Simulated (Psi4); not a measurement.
## Field calculation, with input and output: CHAgO

CHAgO (Ag(CO)H), SMILES [H][Ag]<-[C-]#[O+], computed with CISD/def2-SV(P), RHF, core potentials def2, in an applied electric field (Psi4 1.11).

The geometry comes from this level: GFN2-xTB.

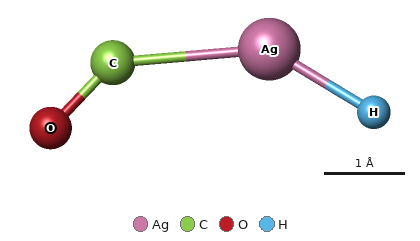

**Figure 1.** The structure as given in the input (ball-and-stick view, seen at a tilt). Sticks mark near contacts.

The input (input.inp):
```
memory 1600 MB

molecule {
  0 1
  Ag    -0.160850     0.606380    -0.747860
  C     -0.054510     0.130900     1.177690
  O      0.263910    -0.780880     1.776390
  H     -0.048550     0.043600    -2.206220
  units angstrom
  symmetry c1
  no_reorient
  no_com
}

set {
  basis def2-SV(P)
  num_frozen_docc 2
  perturb_h true
  perturb_with dipole
  perturb_dipole [0.0, 0.0, 0.02]
  guess core
  level_shift 1.0
  qc_module detci
  maxiter 50
}

energy('cisd')
print_variables()
```

Run on 1 thread of Intel Xeon (Granite Rapids), 64 GiB of memory available, shared host.

Launched with:
```bash
psi4 input.inp input.out -n 1
```

What the program printed:
```
Psi4 1.11 release

   => Loading Basis Set <=

    Name: DEF2-SV(P)
    Role: ORBITAL
    Keyword: BASIS

    !!!  WARNING: ECP capability is in beta. Please check occupations closely.  !!!

         ---------------------------------------------------------
                                   SCF
                              RHF Reference
                        1 Threads,   1525 MiB Core
         ---------------------------------------------------------

  ==> Geometry <==

    Molecular point group: c1
    Full point group: C1

    Geometry (in Angstrom), charge = 0, multiplicity = 1:

       Center              X                  Y                   Z               Mass
    ------------   -----------------  -----------------  -----------------  -----------------
         AG          -0.160850000000     0.606380000000    -0.747860000000   106.905091600000
         C           -0.054510000000     0.130900000000     1.177690000000    12.000000000000
         O            0.263910000000    -0.780880000000     1.776390000000    15.994914619570
         H           -0.048550000000     0.043600000000    -2.206220000000     1.007825032230

  Running in c1 symmetry.

  Rotational constants: A =      1.56606  B =      0.09673  C =      0.09114 [cm^-1]
  Rotational constants: A =  46949.35510  B =   2899.87677  C =   2732.35251 [MHz]
  Nuclear repulsion =   88.927624168847032

  Charge       = 0
  Multiplicity = 1
  Electrons    = 34
  Nalpha       = 17
  Nbeta        = 17

  ==> Algorithm <==

  SCF Algorithm Type is PK.
  DIIS enabled.
  MOM disabled.
  Fractional occupation disabled.
  Guess Type is CORE.
  Energy threshold   = 1.00e-08
  Density threshold  = 1.00e-08
  Integral threshold = 1.00e-12

  ==> Primary Basis <==

  Basis Set: DEF2-SV(P)
    Blend: DEF2-SV(P)
    Number of shells: 24
    Number of basis functions: 54
    Number of Cartesian functions: 58
    Spherical Harmonics?: true
    Max angular momentum: 2

  Core potential: DEF2-SV(P)
    Number of shells: 4
    Number of ECP primitives: 14
    Number of ECP core electrons: 28
    Max angular momentum: 3

  ==> Integral Setup <==

  Using in-core PK algorithm.
   Calculation information:
      Number of atoms:                   4
      Number of AO shells:              24
      Number of primitives:             46
      Number of atomic orbitals:        58
      Number of basis functions:        54

      Integral cutoff                 1.00e-12
      Number of threads:                 1

  Performing in-core PK
  Using 2206710 doubles for integral storage.
  We computed 43834 shell quartets total.
  Whereas there are 45150 unique shell quartets.

  ==> DiskJK: Disk-Based J/K Matrices <==

    J tasked:                  Yes
    K tasked:                  Yes
    wK tasked:                  No
    Memory [MiB]:             1144
    Schwarz Cutoff:          1E-12

  Perturbing V by 0.020000 mu(z).
  Minimum eigenvalue in the overlap matrix is 1.1713214505E-02.
  Reciprocal condition number of the overlap matrix is 2.9250062877E-03.
    Using symmetric orthogonalization.

  ==> Pre-Iterations <==

  SCF Guess: Core (One-Electron) Hamiltonian.

   -------------------------------------------------------
    Irrep   Nso     Nmo     Nalpha   Nbeta   Ndocc  Nsocc
   -------------------------------------------------------
     A         54      54      17      17      17       0
   -------------------------------------------------------
    Total      54      54      17      17      17       0
   -------------------------------------------------------

  ==> Iterations <==

                        Total Energy        Delta E     RMS |[F,P]|

   @RHF iter   1:  -244.23043417619058   -2.44230e+02   7.84928e-02 ADIIS/DIIS/SHIFT
   @RHF iter   2:  -257.37465511947920   -1.31442e+01   2.25561e-02 ADIIS/DIIS/SHIFT
   @RHF iter   3:  -258.43108963041368   -1.05643e+00   1.22287e-02 ADIIS/DIIS/SHIFT
   @RHF iter   4:  -258.83496623945734   -4.03877e-01   8.35042e-03 ADIIS/DIIS
   @RHF iter   5:  -259.19646718198896   -3.61501e-01   2.51376e-03 ADIIS/DIIS
   @RHF iter   6:  -259.22313774329535   -2.66706e-02   8.26404e-04 ADIIS/DIIS
   @RHF iter   7:  -259.22509577365929   -1.95803e-03   3.03354e-04 ADIIS/DIIS
   @RHF iter   8:  -259.22542774152623   -3.31968e-04   1.45180e-04 ADIIS/DIIS
   @RHF iter   9:  -259.22549385535763   -6.61138e-05   6.13063e-05 DIIS
   @RHF iter  10:  -259.22551912250867   -2.52672e-05   1.79723e-05 DIIS
   @RHF iter  11:  -259.22552110957537   -1.98707e-06   5.41103e-06 DIIS
   @RHF iter  12:  -259.22552128864845   -1.79073e-07   1.68491e-06 DIIS
   @RHF iter  13:  -259.22552130979835   -2.11499e-08   5.02882e-07 DIIS
   @RHF iter  14:  -259.22552131164684   -1.84849e-09   1.25707e-07 DIIS
   @RHF iter  15:  -259.22552131171449   -6.76437e-11   3.89702e-08 DIIS
   @RHF iter  16:  -259.22552131172029   -5.79803e-12   1.15035e-08 DIIS
   @RHF iter  17:  -259.22552131172114   -8.52651e-13   3.35908e-09 DIIS
  Energy and wave function converged.

  ==> Post-Iterations <==

    Orbital Energies [Eh]
    ---------------------

    Doubly Occupied:

       1A    -20.734437     2A    -11.453910     3A     -4.365260
       4A     -2.817105     5A     -2.805389     6A     -2.803765
       7A     -1.575630     8A     -0.877991     9A     -0.736279
      10A     -0.716533    11A     -0.708460    12A     -0.547089
      13A     -0.531158    14A     -0.527249    15A     -0.526740
      16A     -0.485759    17A     -0.286867

    Virtual:

      18A      0.041301    19A      0.043254    20A      0.075521
      21A      0.109994    22A      0.137894    23A      0.222811
      24A      0.304497    25A      0.361077    26A      0.510688
      27A      0.532322    28A      0.580456    29A      0.614439
      30A      0.616893    31A      0.633504    32A      0.662388
      33A      0.709156    34A      0.754715    35A      0.763608
      36A      0.884664    37A      0.960374    38A      1.084642
      39A      1.191687    40A      1.205103    41A      1.252677
      42A      1.565974    43A      1.846728    44A      1.885241
      45A      1.895533    46A      2.088262    47A      2.433694
      48A      2.697282    49A      2.891546    50A      2.894554
      51A      3.468105    52A      3.483154    53A      3.949941
      54A     54.297919

    Final Occupation by Irrep:
              A
    DOCC [    17 ]
    NA   [    17 ]
    NB   [    17 ]

  @RHF Final Energy:  -259.22552131172114

   => Energetics <=

    Nuclear Repulsion Energy =             88.9276241688470321
    One-Electron Energy =                -591.3070461855708118
    Two-Electron Energy =                 243.1539007050026271
    Total Energy =                       -259.2255213117211383

Computation Completed

Properties will be evaluated at   0.000000,   0.000000,   0.000000 [a0]

Properties computed using the SCF density matrix

 Multipole Moments:

 ------------------------------------------------------------------------------------
     Multipole            Electronic (a.u.)      Nuclear  (a.u.)        Total (a.u.)
 ------------------------------------------------------------------------------------

 L = 1.  Multiply by 2.5417464519 to convert [e a0] to [Debye]
 Dipole X            :          2.3209933           -2.4953456           -0.1743522
 Dipole Y            :        -10.8077110           11.5333387            0.7256277
 Dipole Z            :         -8.6509423            9.1872815            0.5363392
 Magnitude           :                                                    0.9190179

 ------------------------------------------------------------------------------------

	total time  =          1 seconds =       0.02 minutes
 MINTS: Wrapper to libmints.

   Calculation information:
      Number of threads:                 1
      Number of atoms:                   4
      Number of AO shells:              24
      Number of SO shells:              24
      Number of primitives:             46
      Number of atomic orbitals:        58
      Number of basis functions:        54

      Number of irreps:                  1
      Integral cutoff                 1.00e-12
      Number of functions per irrep: [  54 ]

 OEINTS: Overlap, kinetic, potential, dipole, and quadrupole integrals
         stored in file 35.

      Computing two-electron integrals...done
      Computed 1036327 non-zero two-electron integrals.
        Stored in file 33.

         ---------------------------------------------------------
                          Configuration Interaction
                            (a 'D E T C I' module)

         ---------------------------------------------------------

   ==> Parameters <==

    EX LEVEL       =        2      H0 BLOCKSIZE  =     1000
    VAL EX LEVEL   =        0      H0 GUESS SIZE =     1000
    H0COUPLINGSIZE =        0      H0 COUPLING   =       NO
    MAXITER        =       24      NUM PRINT     =       20
    NUM ROOTS      =        1      ICORE         =        1
    PRINT LVL      =        1      FCI           =       NO
    R CONV         = 1.00e-04      MIXED         =      YES
    E CONV         = 1.00e-06      MIXED4        =      YES
    R4S            =       NO      REPL OTF      =       NO
    DIAG METHOD    =      SEM      FOLLOW ROOT   =        0
    PRECONDITIONER = DAVIDSON      UPDATE        = DAVIDSON
    S              =   0.0000      Ms0           =      YES
    GUESS VECTOR   =  H0BLOCK      OPENTYPE      =     NONE
    COLLAPSE SIZE  =        1      HD AVG        = EVANGELISTI
    MAX NUM VECS   =       25      REF SYM       =     AUTO
    IOPEN        =       NO

    EX ALLOW       =  1  1
    STATE AVERAGE  =  0(1.00)

   ==> CI Orbital and Space information <==

    RAS1 LVL      =       14      A RAS3 MAX    =        2
    RAS1 MIN      =       28      B RAS3 MAX    =        2
    A RAS1 LVL    =       14      RAS4 LVL      =       52
    A RAS1 MIN    =       13      A RAS4 MAX    =        0
    A RAS1 MAX    =       15      B RAS4 MAX    =        0
    B RAS1 LVL    =       14      RAS4 MAX      =        0
    B RAS1 MIN    =       13      A RAS34 MAX   =        2
    B RAS1 MAX    =       15      B RAS34 MAX   =        2
    RAS3 LVL      =       15      RAS34 MAX     =        2
    RAS3 MAX      =        2
   ------------------------------------
               Space    Total     A
   ------------------------------------
                 Nso       54    54
                 Nmo       54    54
               Ndocc       17    17
               Nsocc        0     0
   ------------------------------------
              CI Spaces
   ------------------------------------
        Dropped DOCC        2     2
                RAS1       15    15
                RAS2        0     0
                RAS3       37    37
                RAS4        0     0
      Active (total)       52    52
        Dropped UOCC        0     0
   ------------------------------------

   ==> Setting up CI strings <==

    There are 70486 alpha and 70486 beta strings
    The CI space requires 448996 (4.49E+05) determinants and 6 blocks

   ==> Transforming CI integrals <==

	Presorting SO-basis two-electron integrals.
	Sorting File: SO Ints (nn|nn) nbuckets = 1
	Constructing frozen core operators
	Starting first half-transformation.
	Sorting half-transformed integrals.
	First half integral transformation complete.
	Starting second half-transformation.
	Two-electron integral transformation complete.

   ==> Starting CI iterations <==

    H0 Block Eigenvalue = -259.24062609

    Simultaneous Expansion Method (Block Davidson Method)
    Using 1 initial trial vectors

     Iter   Root       Total Energy       Delta E      C RMS

   @CI  0:     0   -259.240626086873   -2.2774E+02   1.2246E+00
   @CI  1:     0   -259.590819544787   -3.5019E-01   2.2263E-01
   @CI  2:     0   -259.610423007070   -1.9603E-02   6.2947E-02
   @CI  3:     0   -259.612183553358   -1.7605E-03   2.2437E-02
   @CI  4:     0   -259.612403164989   -2.1961E-04   7.6959E-03
   @CI  5:     0   -259.612429048181   -2.5883E-05   2.5423E-03
   @CI  6:     0   -259.612431872769   -2.8246E-06   7.5907E-04
   @CI  7:     0   -259.612432134213   -2.6144E-07   2.2509E-04
   @CI  8:     0   -259.612432155657   -2.1444E-08   6.9788E-05 c

   ==> Energetics <==

    SCF energy =         -259.225521311721138
    Total CI energy =    -259.612432155656677

   ==> CISD root 0 information <==

    CISD Root 0 energy =  -259.612432155656677

   The 20 most important determinants:

    *   1   -0.938858  (    0,    0)  3AX 4AX 5AX 6AX 7AX 8AX 9AX 10AX 11AX 12AX 13AX 14AX 15AX 16AX 17AX
    *   2    0.035814  (    8,    8)  3AX 4AX 5AX 6AX 7AX 8AX 9AX 11AX 12AX 13AX 14AX 15AX 16AX 17AX 18AX
    *   3   -0.026303  (    8,   68)  3AX 4AX 5AX 6AX 7AX 8AX 9AX 11AX 12AX 13AX 14AX 15AX 16AX 17AX 18AA 22AB
    *   4   -0.026303  (   68,    8)  3AX 4AX 5AX 6AX 7AX 8AX 9AX 11AX 12AX 13AX 14AX 15AX 16AX 17AX 18AB 22AA
    *   5    0.025253  (   31,   31)  3AX 4AX 5AX 6AX 7AX 8AX 9AX 10AX 11AX 12AX 13AX 14AX 15AX 16AX 20AX
    *   6    0.025189  (   24,   24)  3AX 4AX 5AX 6AX 7AX 8AX 10AX 11AX 12AX 13AX 14AX 15AX 16AX 17AX 19AX
    *   7    0.022122  (   22,   22)  3AX 4AX 5AX 6AX 7AX 8AX 9AX 10AX 12AX 13AX 14AX 15AX 16AX 17AX 19AX
    *   8    0.020377  (   68,   68)  3AX 4AX 5AX 6AX 7AX 8AX 9AX 11AX 12AX 13AX 14AX 15AX 16AX 17AX 22AX
    *   9    0.017636  (   17,   17)  3AX 4AX 5AX 6AX 7AX 8AX 9AX 10AX 11AX 12AX 13AX 14AX 15AX 17AX 19AX
    *  10   -0.017606  (    8,   24)  3AX 4AX 5AX 6AX 7AX 8AX 9AA 10AB 11AX 12AX 13AX 14AX 15AX 16AX 17AX 18AA 19AB
    *  11   -0.017606  (   24,    8)  3AX 4AX 5AX 6AX 7AX 8AX 9AB 10AA 11AX 12AX 13AX 14AX 15AX 16AX 17AX 18AB 19AA
    *  12    0.017484  (    0,    8)  3AX 4AX 5AX 6AX 7AX 8AX 9AX 10AA 11AX 12AX 13AX 14AX 15AX 16AX 17AX 18AB
    *  13    0.017484  (    8,    0)  3AX 4AX 5AX 6AX 7AX 8AX 9AX 10AB 11AX 12AX 13AX 14AX 15AX 16AX 17AX 18AA
    *  14    0.016844  (   76,   76)  3AX 4AX 5AX 6AX 7AX 8AX 9AX 10AX 11AX 12AX 13AX 14AX 15AX 16AX 23AX
    *  15    0.016680  (   37,   37)  3AX 4AX 5AX 6AX 7AX 8AX 9AX 10AX 12AX 13AX 14AX 15AX 16AX 17AX 20AX
    *  16    0.016572  (  136,  136)  3AX 4AX 5AX 6AX 7AX 8AX 9AX 10AX 11AX 12AX 13AX 14AX 15AX 16AX 27AX
    *  17    0.016541  (  121,  121)  3AX 4AX 5AX 6AX 7AX 8AX 9AX 10AX 11AX 12AX 13AX 14AX 15AX 16AX 26AX
    *  18   -0.016473  (    0,   24)  3AX 4AX 5AX 6AX 7AX 8AX 9AA 10AX 11AX 12AX 13AX 14AX 15AX 16AX 17AX 19AB
    *  19   -0.016473  (   24,    0)  3AX 4AX 5AX 6AX 7AX 8AX 9AB 10AX 11AX 12AX 13AX 14AX 15AX 16AX 17AX 19AA
    *  20   -0.016291  (    0,   31)  3AX 4AX 5AX 6AX 7AX 8AX 9AX 10AX 11AX 12AX 13AX 14AX 15AX 16AX 17AA 20AB

		 "A good bug is a dead bug"

			 - Starship Troopers

		 "I didn't write FORTRAN.  That's the problem."

  Variable Map:
  ----------------------------------------------------------------------------
  "CI CORRELATION ENERGY"        =>      -0.386910843936
  "CI ROOT 0 CORRELATION ENERGY" =>      -0.386910843936
  "CI ROOT 0 TOTAL ENERGY"       =>    -259.612432155657
  "CI TOTAL ENERGY"              =>    -259.612432155657
  "CISD CORRELATION ENERGY"      =>      -0.386910843936
  "CISD TOTAL ENERGY"            =>    -259.612432155657
  "CURRENT CORRELATION ENERGY"   =>      -0.386910843936
  "CURRENT ENERGY"               =>    -259.612432155657
  "CURRENT REFERENCE ENERGY"     =>    -259.225521311721
  "DD SOLVATION ENERGY"          =>       0.000000000000
  "DETCI AVG DVEC NORM"          =>       0.000069787808
  "HF KINETIC ENERGY"            =>     169.148879613600
  "HF POTENTIAL ENERGY"          =>    -428.374400925321
  "HF TOTAL ENERGY"              =>    -259.225521311721
  "HF VIRIAL RATIO"              =>       2.532528751617
  "MCSCF TOTAL ENERGY"           =>    -259.612432155657
  "NUCLEAR REPULSION ENERGY"     =>      88.927624168847
  "ONE-ELECTRON ENERGY"          =>    -591.307046185571
  "PCM POLARIZATION ENERGY"      =>       0.000000000000
  "PE ENERGY"                    =>       0.000000000000
  "SCF ITERATION ENERGY"         =>    -259.225521311721
  "SCF ITERATIONS"               =>      17.000000000000
  "SCF TOTAL ENERGY"             =>    -259.225521311721
  "TWO-ELECTRON ENERGY"          =>     243.153900705003

  Array Variable Map:
  ----------------------------------------------------------------------------
  "CURRENT DIPOLE"               =>      -0.174352218304 ... 0.536339216448 1 by 3
  "SCF DIPOLE"                   =>      -0.174352218304 ... 0.536339216448 1 by 3
  "SCF TOTAL ENERGIES"           =>    -244.230434176191 ... -259.225521311721 1 by 17

    Psi4 run time: 0:02:01.83
```

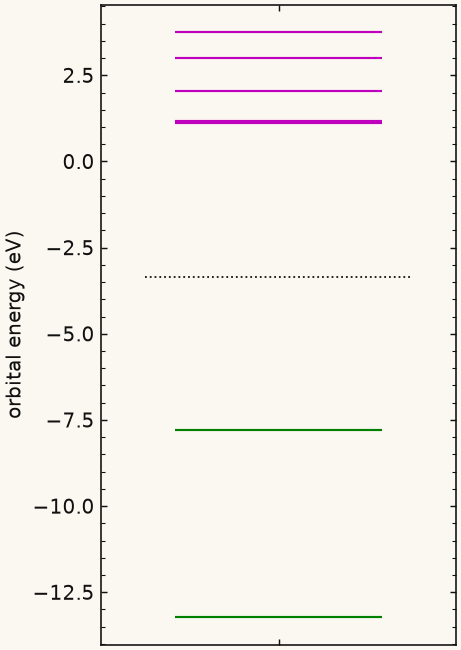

**Figure 2.** Orbital energies near the frontier (SCF reference); the dotted line parts filled from empty levels, and levels within 0.02 eV of each other stand side by side. Highest filled −7.81 eV, lowest empty 1.12 eV, 8.93 eV apart.

Key numbers:

| quantity | value |
| --- | --- |
| outcome | converged |
| total energy | −259.612432 hartree |
| SCF energy | −259.225521 hartree |
| correlation energy | −0.386911 hartree |
| basis functions | 54 |
| HOMO of the SCF reference | −7.81 eV |
| LUMO of the SCF reference | 1.12 eV |
| wall time | 2 min |
| peak memory | 0.43 GiB |

Settings chosen away from the usual ones: guess set to core; level_shift set to 1.0; qc_module set to detci.
